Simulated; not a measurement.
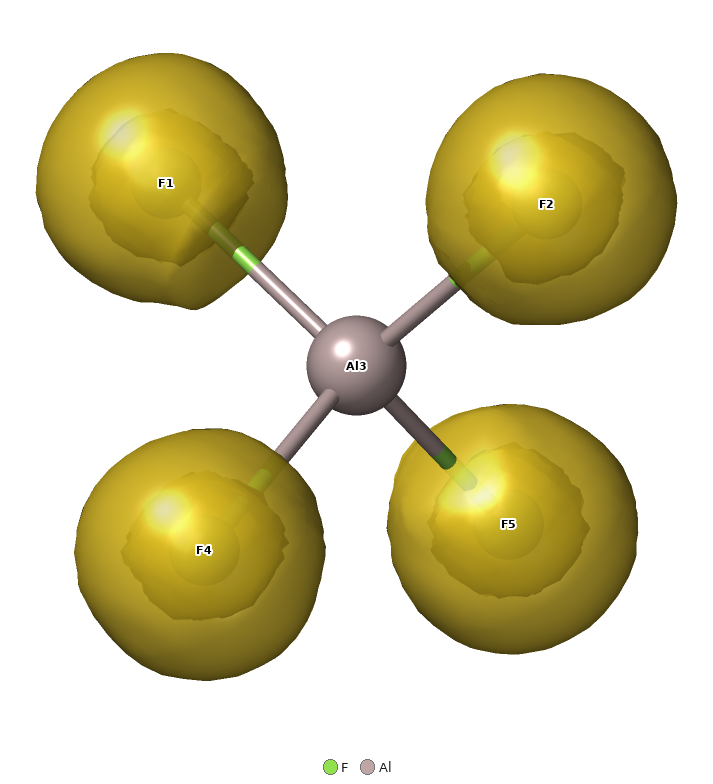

Figure 1: AlF₄ (charge −1). Isosurface of the ELF at 0.8 (yellow), seen across its widest extent. Core shells and regions of very low density are left out.

Geometry: PBE0-D4/def2-TZVPD.

Theory: RKS PBE0-D4/def2-TZVPPD.

Input file:

```
crystal:
  periodic: [false, false, false]
  atoms:
    - {symbol: F, position_ang: [0.315829, -0.223069, -1.644099]}
    - {symbol: F, position_ang: [1.182755, 1.002663, 0.669541]}
    - {symbol: Al, position_ang: [0.000002, -0.000019, 0.000002]}
    - {symbol: F, position_ang: [-1.518052, 0.715636, 0.189515]}
    - {symbol: F, position_ang: [0.019466, -1.495311, 0.785041]}
basis:
  gaussian: {orbitals: "def2-TZVPPD.json"}
total_charge: -1
hamiltonian: {xc: pbe0, dispersion: d4}
output: {orbitals: {seedname: orbitals}}
```

Run with:

```sh
dft run in.yaml --threads 4 --pin off --events-out ev --progress --plain --max-ram 9574MiB
```

Describe the localisation domains.

The ELF exceeds this value in four regions wrapped around F (the valence shell of each).

Values along some short contacts:
Al–F (1.69 Å): the ELF peaks at about 0.85 in the valence shell of F, 0.6 Å from its nucleus, and is about 0.35 at the midpoint.

Time and hardware: the PBE0-D4/def2-TZVPPD run behind this (5 atoms in its input) took 2.1 s (wall time) on 4 threads of Intel Xeon Platinum 8259CL. The host was shared, and the program was a development build.
